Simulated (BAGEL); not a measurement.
# CH5BN2 (SMILES N#C[BH2-][NH3+]): B3LYP/6-31G(d) (density fitting with qzvpp-jkfit, spherical functions)

Aim: the energy change on altering one bond length of CH5BN2 at B3LYP/6-31G* (density fitting with qzvpp-jkfit, spherical functions), from 2 runs. 

The calculation is run with BAGEL 1.2.2.

3 further runs of the same task are left out: 2 that didn't finish, 1 set aside as unsound or not needed.

## (1) The molecule

CH5BN2 has 9 atoms, charge 0, and is taken as a singlet. As SMILES, `N#C[BH2-][NH3+]`. The coordinates come from a GFN2-xTB relaxation.

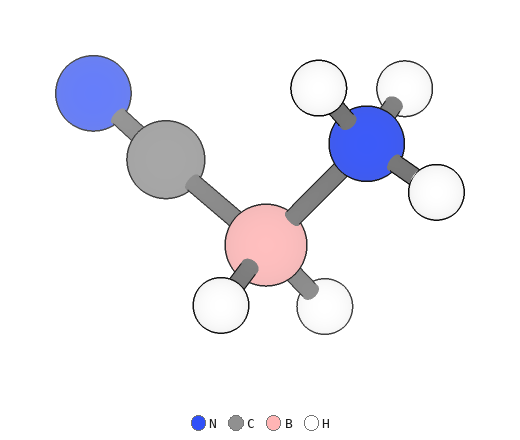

The structure, seen from a chosen angle (nitrogen blue, carbon grey, boron pink, hydrogen white).

## (2) A single-point energy at B3LYP/6-31G(d) (density fitting with qzvpp-jkfit, spherical functions)

input.json

```json
{ "bagel": [

{
  "title": "molecule",
  "basis": "6-31gs.json",
  "df_basis": "qzvpp-jkfit",
  "angstrom": "true",
  "geometry": [
    { "atom": "N", "xyz": [       2.091020,      -1.138890,      -1.100720 ] },
    { "atom": "C", "xyz": [       1.358000,      -0.360970,      -0.676530 ] },
    { "atom": "B", "xyz": [       0.336910,       0.649520,      -0.093730 ] },
    { "atom": "N", "xyz": [      -0.927070,      -0.289700,       0.408360 ] },
    { "atom": "H", "xyz": [      -0.087930,       1.383130,      -0.929170 ] },
    { "atom": "H", "xyz": [       0.760870,       1.203100,       0.870780 ] },
    { "atom": "H", "xyz": [      -0.589240,      -0.946050,       1.105580 ] },
    { "atom": "H", "xyz": [      -1.291650,      -0.800160,      -0.390120 ] },
    { "atom": "H", "xyz": [      -1.650910,       0.300020,       0.805560 ] }
  ]
},

{
  "title": "ks",
  "xc_func": "b3lyp"
},

{
  "title": "print",
  "file": "orbitals.molden",
  "orbitals": "true"
}

]}
```

The basis set 6-31G* is read from a file made from the Basis Set Exchange's data (not shown).

Started as:

```bash
BAGEL_NUM_THREADS=1 BAGEL input.json > input.out
```

What it wrote:

```text
* using 1 threads per process

  ===============================================================
  ===============================================================

  *** Geometry ***

  { "atom" : "N", "xyz" : [      3.951455,     -2.152190,     -2.080059 ] },
  { "atom" : "C", "xyz" : [      2.566248,     -0.682134,     -1.278456 ] },
  { "atom" : "B", "xyz" : [      0.636668,      1.227415,     -0.177124 ] },
  { "atom" : "N", "xyz" : [     -1.751908,     -0.547454,      0.771689 ] },
  { "atom" : "H", "xyz" : [     -0.166164,      2.613737,     -1.755877 ] },
  { "atom" : "H", "xyz" : [      1.437836,      2.273530,      1.645536 ] },
  { "atom" : "H", "xyz" : [     -1.113502,     -1.787775,      2.089243 ] },
  { "atom" : "H", "xyz" : [     -2.440865,     -1.512083,     -0.737220 ] },
  { "atom" : "H", "xyz" : [     -3.119768,      0.566956,      1.522288 ] },

  Number of auxiliary basis functions:      394

  Since a DF basis is specified, we compute 2- and 3-index integrals:
    o Being stored without compression. Storage requirement is 0.014 GB

  Number of basis functions:       66
  Number of electrons      :       30

    * METHOD: MOLECULE                             0.19

  *** Kohn-Sham DFT ***

    * Removing 16648 points whose weight is below 1.00e-10
    * Grid points: 117506

  === Nuclear Repulsion ===
    99.7180088559

       - DIIS with orbital gradients will be used.

  === KS iteration (b3lyp / 6-31gs.json) ===
      0       -149.64311429          0.15604971           0.36
      1       -141.43528333          0.16055583           0.42
      2       -124.89307404          0.17309110           0.55
      3       -139.24665273          0.22868527           0.36
      4       -171.77708965          0.10027997           0.36
      5       -170.50710488          0.11550029           0.39
      6       -170.03529719          0.11551654           0.35
      7       -147.95195927          0.15604901           0.36
      8       -168.31527084          0.12756962           0.35
      9       -174.72845565          0.04873163           0.35
     10       -174.66098703          0.05512830           0.35
     11       -175.18415141          0.03053504           0.35
     12       -175.39416728          0.01738830           0.34
     13       -175.47642803          0.00358997           0.34
     14       -175.47971939          0.00087553           0.35
     15       -175.47991453          0.00039409           0.35
     16       -175.47994643          0.00015531           0.34
     17       -175.47995323          0.00001698           0.34
     18       -175.47995326          0.00001345           0.35
     19       -175.47995332          0.00000166           0.35
     20       -175.47995331          0.00000290           0.35
     21       -175.47995332          0.00000010           0.34
     22       -175.47995332          0.00000007           0.34
     23       -175.47995332          0.00000002           0.35
     24       -175.47995332          0.00000000           0.35
    * SCF iteration converged.

    * Permanent dipole moment:
           (    2.616152,     0.220728,    -1.212176) a.u.

    * METHOD: KS                                   9.81

    * METHOD: PRINT                                0.01

  ===============================================================
```

Wall time 11 s (1 thread of Intel Xeon Platinum 8259CL at 2.50GHz (Skylake/Cascade Lake), shared host); peak memory 0.36 GiB.

## (3) The distorted shape, same level

dft.json

```json
{ "bagel" : [

{
  "title" : "molecule",
  "basis" : "6-31gs.json",
  "df_basis" : "qzvpp-jkfit",
  "angstrom" : true,
  "geometry" : [
    { "atom" : "N", "xyz" : [       2.452975,      -1.433779,      -1.299339 ] },
    { "atom" : "C", "xyz" : [       1.719955,      -0.655859,      -0.875149 ] },
    { "atom" : "B", "xyz" : [       0.698865,       0.354631,      -0.292349 ] },
    { "atom" : "N", "xyz" : [      -0.565115,      -0.584589,       0.209741 ] },
    { "atom" : "H", "xyz" : [       0.274025,       1.088241,      -1.127789 ] },
    { "atom" : "H", "xyz" : [       1.122825,       0.908211,       0.672161 ] },
    { "atom" : "H", "xyz" : [      -0.227285,      -1.240939,       0.906961 ] },
    { "atom" : "H", "xyz" : [      -0.929695,      -1.095049,      -0.588739 ] },
    { "atom" : "H", "xyz" : [      -1.650910,       0.300020,       0.805560 ] }
  ]
},

{
  "title" : "ks",
  "xc_func" : "b3lyp"
},

{
  "title" : "print",
  "file" : "orbitals.molden",
  "orbitals" : true
}

]}
```

The basis set 6-31G* is read from a file made from the Basis Set Exchange's data (not shown).

Started as:

```bash
BAGEL_NUM_THREADS=1 BAGEL dft.json > dft.out
```

What it wrote:

```text
* using 1 threads per process

  ===============================================================
  ===============================================================

  *** Geometry ***

  { "atom" : "N", "xyz" : [      4.635451,     -2.709450,     -2.455395 ] },
  { "atom" : "C", "xyz" : [      3.250244,     -1.239394,     -1.653792 ] },
  { "atom" : "B", "xyz" : [      1.320663,      0.670155,     -0.552460 ] },
  { "atom" : "N", "xyz" : [     -1.067913,     -1.104713,      0.396353 ] },
  { "atom" : "H", "xyz" : [      0.517832,      2.056477,     -2.131212 ] },
  { "atom" : "H", "xyz" : [      2.121832,      1.716270,      1.270200 ] },
  { "atom" : "H", "xyz" : [     -0.429506,     -2.345035,      1.713908 ] },
  { "atom" : "H", "xyz" : [     -1.756869,     -2.069343,     -1.112555 ] },
  { "atom" : "H", "xyz" : [     -3.119768,      0.566956,      1.522288 ] },

  Number of auxiliary basis functions:      394

  Since a DF basis is specified, we compute 2- and 3-index integrals:
    o Being stored without compression. Storage requirement is 0.014 GB

  Number of basis functions:       66
  Number of electrons      :       30

    * METHOD: MOLECULE                             0.20

  *** Kohn-Sham DFT ***

    * Removing 15985 points whose weight is below 1.00e-10
    * Grid points: 118169

  === Nuclear Repulsion ===
    97.9585393782

       - DIIS with orbital gradients will be used.

  === KS iteration (b3lyp / 6-31gs.json) ===
      0       -149.39445953          0.15342058           0.36
      1       -140.74119806          0.15904899           0.41
      2       -138.56109933          0.16739433           0.54
      3       -159.56442930          0.15326430           0.35
      4       -170.63631486          0.10405668           0.35
      5       -175.22810686          0.02201470           0.39
      6       -175.14538440          0.03171072           0.35
      7       -175.38114888          0.00771080           0.36
      8       -175.39432132          0.00377545           0.34
      9       -175.39830735          0.00101439           0.35
     10       -175.39867595          0.00009814           0.35
     11       -175.39867849          0.00002874           0.35
     12       -175.39867854          0.00002654           0.34
     13       -175.39867870          0.00000644           0.34
     14       -175.39867872          0.00000186           0.34
     15       -175.39867872          0.00000073           0.35
     16       -175.39867872          0.00000019           0.36
     17       -175.39867872          0.00000005           0.34
     18       -175.39867872          0.00000002           0.34
     19       -175.39867872          0.00000001           0.34
     20       -175.39867872          0.00000001           0.35
    * SCF iteration converged.

    * Permanent dipole moment:
           (    2.652635,     0.154867,    -1.235494) a.u.

    * METHOD: KS                                   8.38

    * METHOD: PRINT                                0.01

  ===============================================================
```

Run time: 9 s. Hardware: 1 thread of Intel Xeon Platinum 8259CL at 2.50GHz (Skylake/Cascade Lake), shared host; peak memory 0.36 GiB.

## (4) Summary of results

Level: B3LYP/6-31G* (density fitting with qzvpp-jkfit, spherical functions).

| quantity | value |
| --- | --- |
| first shape: total energy | -175.47995 Eh |
| first shape: dipole moment | 7.35 D |
| first shape: HOMO energy | -7.57 eV |
| first shape: LUMO energy | 0.09 eV |
| first shape: HOMO–LUMO gap | 7.66 eV |
| distorted shape: total energy | -175.39868 Eh |
| distorted shape: dipole moment | 7.45 D |
| distorted shape: HOMO energy | -7.56 eV |
| distorted shape: LUMO energy | -3.20 eV |
| distorted shape: HOMO–LUMO gap | 4.36 eV |
| energy change with the N4–H9 bond stretched from 1.015 to 1.522 Å | 2.212 eV |

What this shows: With the N4–H9 bond stretched from 1.015 to 1.522 Å the energy rises by 2.21 eV (213 kJ/mol). The first shape isn't relaxed at this level, so the change isn't measured from a minimum.
